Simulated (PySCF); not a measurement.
## Electronic structure of C₄H₈ClCuS in real space

```xyz
15

Cu   -1.4078   -0.6979   -2.0455
S    -1.4517   -0.7496    0.1544
C    -0.9633    1.0141    0.4564
C     0.5175    0.9977    0.8317
C     1.1610   -0.2079    0.1569
C     0.2469   -1.3831    0.4521
H    -1.6062    1.4169    1.2507
H    -1.1558    1.5739   -0.4681
H     0.9980    1.9431    0.5385
H     0.6204    0.9044    1.9249
H     1.2183   -0.0535   -0.9341
H     2.1816   -0.3938    0.5260
H     0.4088   -2.2553   -0.1953
H     0.3097   -1.7029    1.5035
Cl   -1.1100   -0.4821   -4.1080
```

Geometry: PBE0-D3(BJ)/def2-SVP.

The calculation used PySCF, CAM-B3LYP/def2-SVPD, SCF density, gas phase.

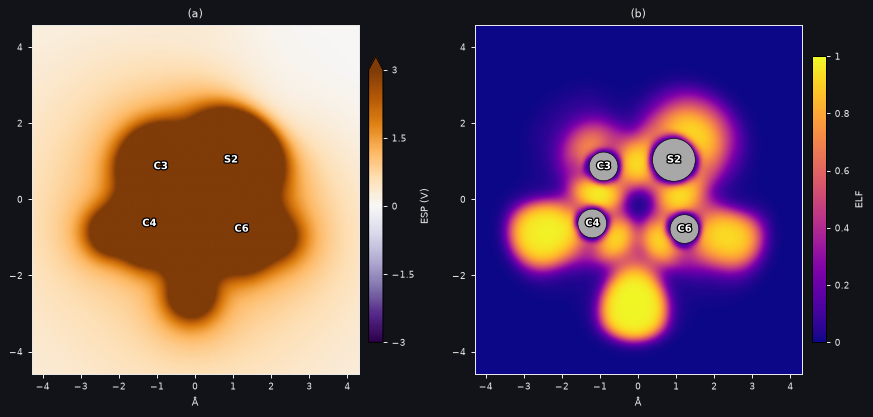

Figure 1. (a) molecular electrostatic potential; (b) ELF on the plane of atoms C3, S2 and C6. Grey discs cover the atomic cores in the ELF map.

Question: Interpret the plot.

Answer: The section cuts through S and C sites. C–C (1.53 Å): the ELF peaks at about 0.95 between the atoms: a shared electron pair. C–S (1.84 Å): the ELF peaks at about 0.95 between the atoms; localised, covalent bonding. The potential has no marked negative region in this plane.

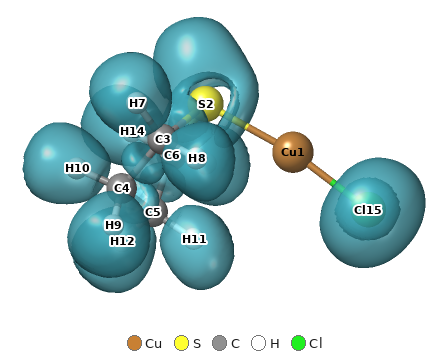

Figure 2. Isosurface of the electron localisation function at 0.75 (cyan), seen from one side. Only the valence region is drawn (cores and ρ < 0.01 e/Å³ removed).

Question: Where are the electrons localised?

Answer: At this value the surface marks out three regions between bonded C–C atoms (shared pairs), eight regions around hydrogen nuclei, one region on S in which the atom's valence shell and bonds are merged and one region wrapped around Cl (its valence shell).


C–C (1.52 Å): the ELF peaks at about 0.95 between the atoms; localised, covalent bonding.

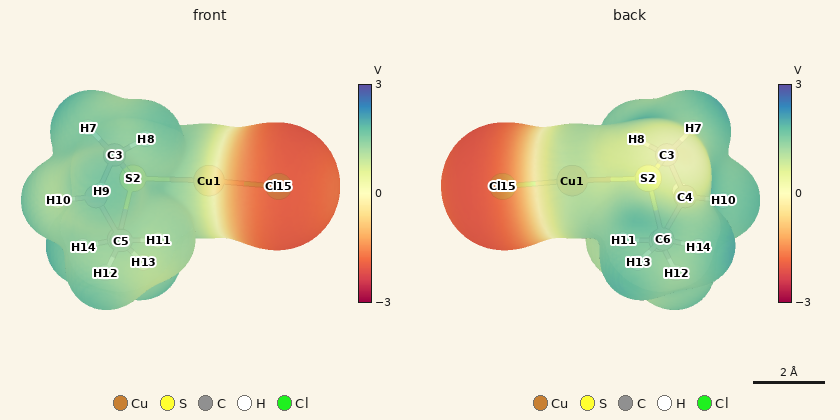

Figure 3. The molecular electrostatic potential painted on the density surface at 0.004 e/bohr³, seen from the front and from behind; the colour scale runs from red (negative) to blue (positive).

Question: Where is the surface potential most negative and most positive?

Answer: The most negative region (about −2.1 V, or −48 kcal/mol for a unit charge) lies over Cl15, the most positive (about +1.9 V, or +44 kcal/mol for a unit charge) over the C, H and S atoms.

The TDDFT CAM-B3LYP/def2-SVPD run behind this (15 atoms in its input) took 3.8 min of wall time on one thread of Intel Xeon at 2.5 GHz, with a peak memory of 1.3 GiB. The host was shared with other jobs, which can slow a run.
